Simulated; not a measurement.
# CH₃FGaN (SMILES C#[N+][GaH2-][F]): what the fields show

Input file:

```
crystal:
  periodic: [false, false, false]
  atoms:
    - symbol: C
      position_ang: [-0.847978, -1.508970, -0.147178]
    - symbol: F
      position_ang: [-0.238476, 1.989757, -1.366626]
    - symbol: Ga
      position_ang: [0.417740, 1.552911, 0.225152]
    - symbol: N
      position_ang: [-0.374702, -0.481504, 0.072974]
    - symbol: H
      position_ang: [-1.293857, -2.471487, -0.358351]
    - symbol: H
      position_ang: [-0.445064, 2.061758, 1.422854]
    - symbol: H
      position_ang: [1.943592, 1.222289, 0.207758]
basis:
  gaussian:
    orbitals: def2-TZVPD
hamiltonian:
  xc: pbe0
output:
  forces: true
  orbitals: {seedname: orbitals}
```

Run with:

```sh
dft run input.yaml --threads 2 --pin off --max-ram 4350MiB --events-out events.jsonl --progress --plain --runs-dir runs
```

Geometry: r2SCAN-D4/def2-SVP.

Method: isolated molecule in a Gaussian basis; Kohn-Sham density functional theory, functional PBE0.

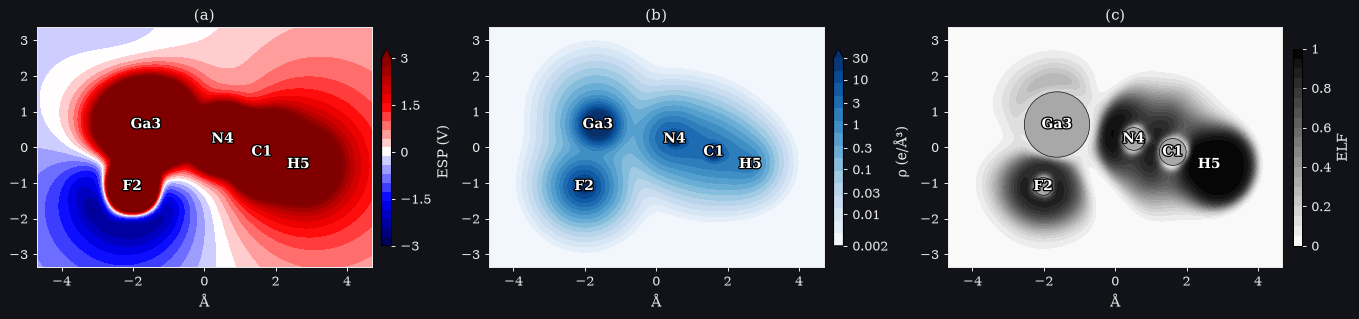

Figure 1. (a) electrostatic potential; (b) total electron density; (c) ELF on the plane of atoms F2, Ga3 and N4. Grey discs cover the atomic cores in the ELF map.

### What does the map show?

The section cuts through C, F, Ga, N and H sites.
C–N (1.15 Å): ρ is about 3.6 e/Å³ halfway; the ELF peaks at about 0.85 between the atoms; a multiple bond.
Ga–F (1.78 Å): the density is about 0.84 e/Å³ at the midpoint; the ELF peaks at about 0.85 in the valence shell of F, 0.5 Å from its nucleus, and is about 0.20 at the midpoint.
Ga–N (2.19 Å): ρ at the midpoint is about 0.37 e/Å³; the ELF peaks at about 0.95 in the valence shell of N, 0.6 Å from its nucleus, and is about 0.25 at the midpoint.
C–H (1.08 Å): the density is about 2.1 e/Å³ at the midpoint; the ELF climbs to about 1 towards the hydrogen, as it does in any bond to H; an ordinary covalent bond to hydrogen.
The ELF also peaks beside F2, away from the bonds: lone-pair regions.
In this plane, outside the dense part of the molecule, the potential is most negative (−2.4 V) near F2.

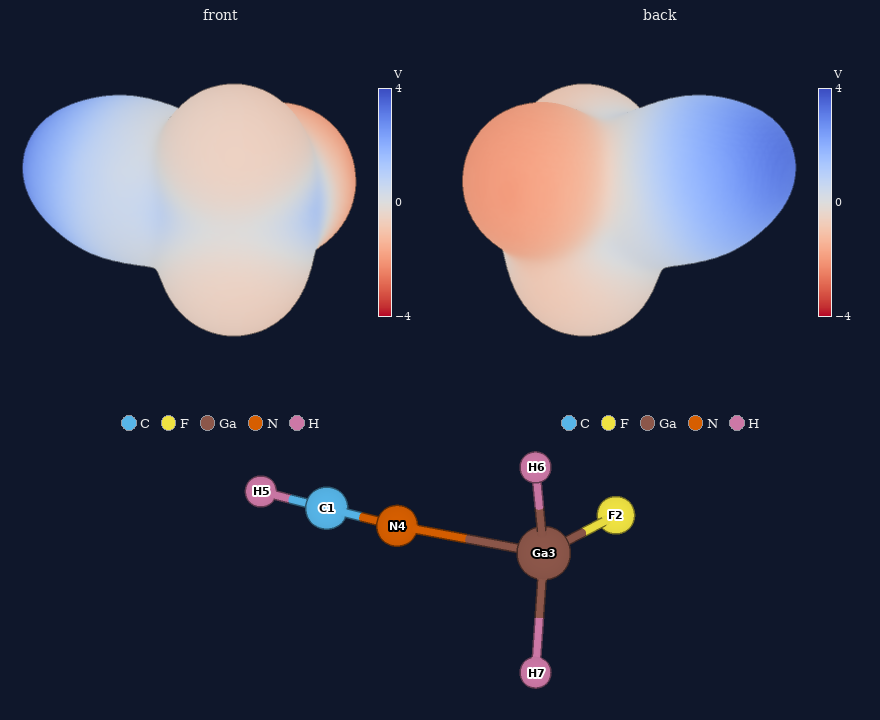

Figure 2. The molecular electrostatic potential painted on the density surface at 0.001 e/bohr³, seen from the front and from behind; the colour scale runs from red (negative) to blue (positive). The bare structure is drawn below in the same view.

### Where is the surface potential most negative and most positive?

The most negative region (about −1.9 V) lies over F2, the most positive (about +3.0 V) over H5.

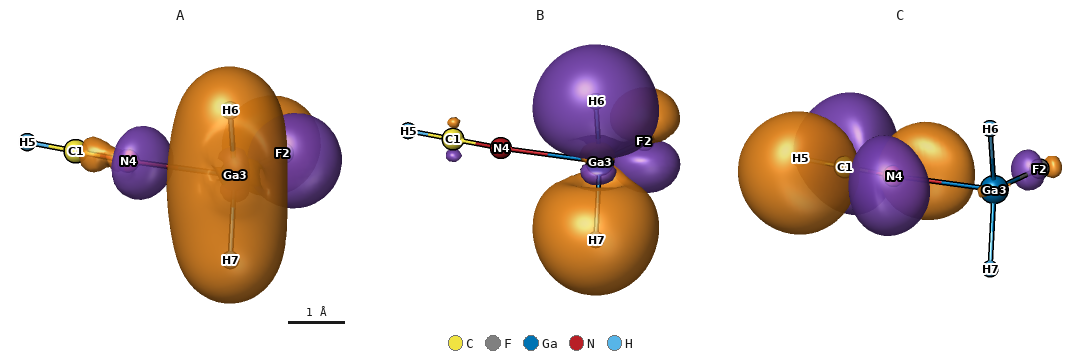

Figure 3. Three frontier orbitals at ±0.1 Å⁻³ᐟ² (orange and purple are the two phases), in no order.

### Which picture is the HOMO−1, the HOMO and the LUMO?

A is the HOMO−1 (−9.40 eV). It lies mainly on F2 (about 50 %), Ga3 (about 25 %), H7 (about 10 %) and H6 (about 10 %). B is the HOMO (−7.89 eV). It lies mainly on Ga3 (about 30 %), H6 (about 25 %), H7 (about 25 %) and F2 (about 15 %). C is the LUMO (−1.48 eV). Its weight (Hirshfeld) is mainly on C1 (about 45 %), N4 (about 35 %) and H5 (about 10 %); π-antibonding (π*) across C1–N4.

### What is the HOMO–LUMO gap?

6.41 eV between the orbital energies.

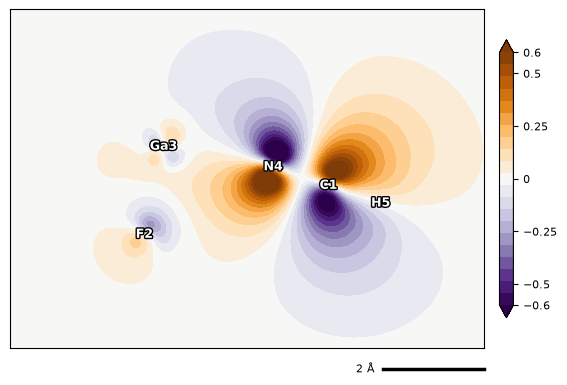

Figure 4. The LUMO on the plane of atoms F2, Ga3 and N4 (values in Å⁻³ᐟ²; the overall sign is arbitrary).

### Describe this orbital and give its energy.

It lies mainly on C1 (about 45 %), N4 (about 35 %) and H5 (about 10 %); π-antibonding (π*) across C1–N4. Its energy is −1.48 eV.

Run time: the run behind this (7 atoms in its input) needed 17 s (wall time) on 2 threads of AMD EPYC (Zen 3). The host was shared with other jobs. The program was a development build.
